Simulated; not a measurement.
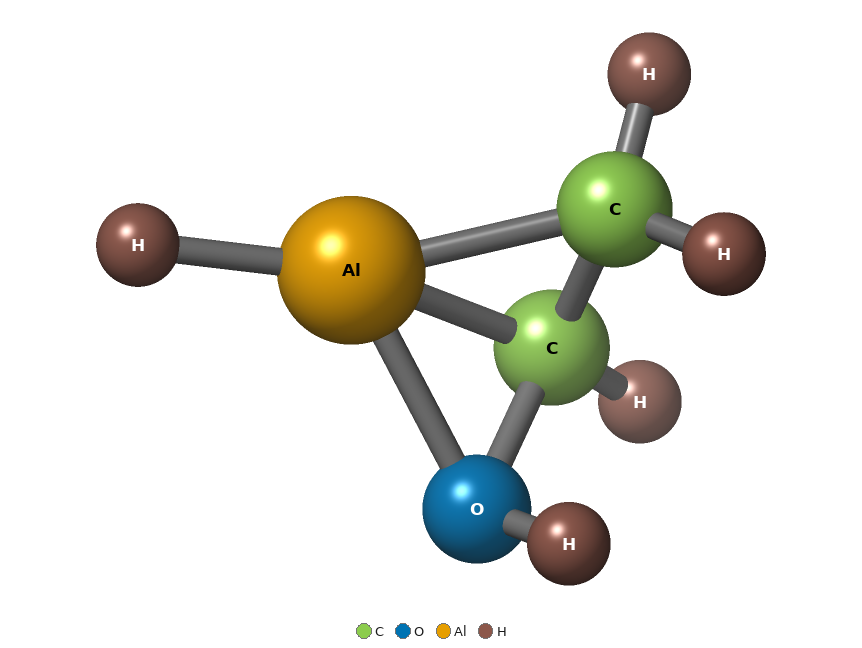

The geometry was computed by an optimisation with PBE0-D4/def2-TZVP. No frequency run is at hand to confirm it as a minimum. Method: RKS B3LYP-D4/def2-TZVPP.

### What is the dispersion correction?

−24.4 kJ/mol.

Time and hardware: the B3LYP-D4/def2-TZVPP run behind this (9 atoms in its input) took 2.7 s (wall time) on 2 threads of Arm Neoverse V2. The host was shared, and the program was a development build.
